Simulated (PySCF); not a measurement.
Single-point calculation, with input and output: PrN$_{2}$ (charge +3)

- system: PrN$_{2}$, charge +3
- method: RKS r2SCAN, Pr lcecp-1-SVP with ECP48, N def2-SVP; non-relativistic Hamiltonian with a scalar-relativistic core potential; density fitting (PySCF 2.14.0)

It belongs to a series of runs on one base structure; here: grid = [40, 110].

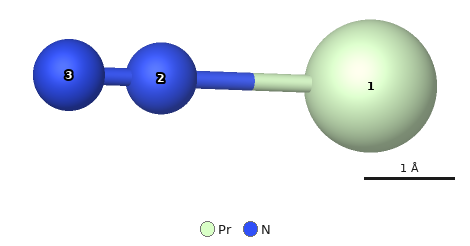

Figure 1. The structure (ball-and-stick view, seen at a tilt; atoms are numbered from 1 in the order of the input). Sticks mark near contacts. Bond lengths as drawn: N–N 1.11 Å and N–Pr 2.52 Å.

**Results in brief**

| quantity | value |
| --- | --- |
| outcome | converged |
| total energy | −140.894770 hartree |
| HOMO | −26.03 eV |
| LUMO | −21.19 eV |
| largest force (length of the vector) | 0.050 eV/Å |
| hardware | 2 threads of Arm Neoverse V1, 24 GiB of memory available, shared host |
| wall time | 1.6 s (CPU time 3.2 s) |
| peak memory | 0.8 GiB |

**Notes**

Settings chosen away from the usual ones: grid = [40, 110]. These settings are looser than, or depart from, a standard set-up, so the numbers are not reference values for this system.

**The input**
```python
mol = gto.M(atom='''
Pr     0.00000    -0.00000    -0.51196
N      0.00000     0.00000     2.00839
N      0.00000     0.00000     3.11970''',
    basis={'Pr': 'lcecp-1-SVP', 'N': 'def2-SVP'},
    ecp={'Pr': 'lcecp-1-SVP'},
    charge=3, spin=0)
mf = dft.RKS(mol, xc='R2SCAN')
mf.grids.atom_grid = (40, 110)  # f atoms: at least (60, 302), unpruned
mf = mf.density_fit()  # Pr AutoAux, N def2-universal-JKFIT
mf.conv_tol = 1e-08; mf.max_cycle = 55
mf.kernel(dm0)
```

The script is an equivalent of the set-up of the self-consistent field. The run itself was carried out by a driver, which started from the orbitals of the step before it where there was one and computed the further properties.

Launch command:
```bash
OMP_NUM_THREADS=2 python <driver script>
```

**Output**
```
init E= -131.318406733431
  HOMO = -1.44942584795031  LUMO = -1.41755890096228  gap/eV = 0.86714
cycle= 1 E= -139.922867095291  delta_E= -8.6  |g|= 1.87  |ddm|= 2.87
cycle= 2 E= -124.338336461847  delta_E= 15.6  |g|= 4.01  |ddm|=  5.7
  HOMO = -1.18520846981201  LUMO = -0.869210203730786  gap/eV = 8.59875
cycle= 3 E= -140.489202845689  delta_E= -16.2  |g|=  1.3  |ddm|= 5.27
  HOMO = -0.944733302690821  LUMO = -0.734054798780722  gap/eV = 5.73285
cycle= 4 E= -140.384538563616  delta_E= 0.105  |g|= 1.53  |ddm|= 1.83
  HOMO = -0.996769885925378  LUMO = -0.766215517235446  gap/eV = 6.27370
cycle= 5 E= -140.88450789069  delta_E= -0.5  |g|= 0.197  |ddm|= 1.17
  HOMO = -0.954603103188333  LUMO = -0.77950052651086  gap/eV = 4.76478
cycle= 6 E= -140.894519053787  delta_E= -0.01  |g|= 0.0325  |ddm|= 0.224
  HOMO = -0.956259784303942  LUMO = -0.778722603375106  gap/eV = 4.83103
cycle= 7 E= -140.894754780512  delta_E= -0.000236  |g|= 0.00792  |ddm|= 0.0444
  HOMO = -0.956393698214416  LUMO = -0.778969397583334  gap/eV = 4.82796
cycle= 8 E= -140.894769675029  delta_E= -1.49e-05  |g|= 0.00136  |ddm|= 0.00874
  HOMO = -0.956551000619882  LUMO = -0.778874602045792  gap/eV = 4.83482
cycle= 9 E= -140.894770116254  delta_E= -4.41e-07  |g|= 0.000248  |ddm|= 0.0014
  HOMO = -0.956557502765659  LUMO = -0.778858308450254  gap/eV = 4.83544
cycle= 10 E= -140.894770130508  delta_E= -1.43e-08  |g|= 2.27e-05  |ddm|= 0.00023
  HOMO = -0.9565639729602  LUMO = -0.778857349809064  gap/eV = 4.83564
cycle= 11 E= -140.894770130656  delta_E= -1.48e-10  |g|= 3.68e-06  |ddm|= 3.8e-05
  HOMO = -0.956561703164287  LUMO = -0.778857405776429  gap/eV = 4.83558
```

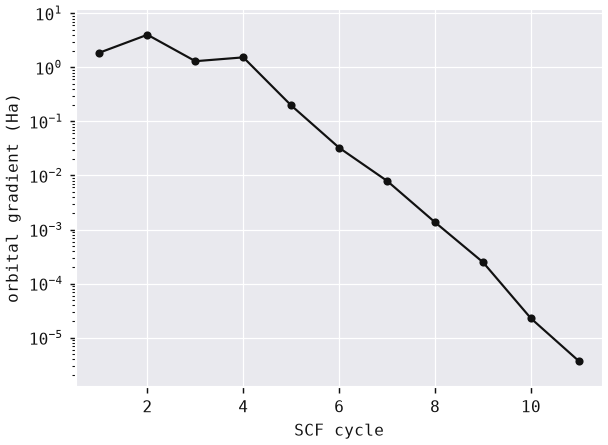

Figure 2. Convergence of the self-consistent field: orbital gradient against the SCF cycle. The residual comes down, with one marked jump up, by a factor of about 2, at step 2.

```
Extra cycle  E= -140.894770130639  delta_E= 1.71e-11  |g|= 9.66e-06  |ddm|= 1.09e-05
converged SCF energy = -140.894770130639
```
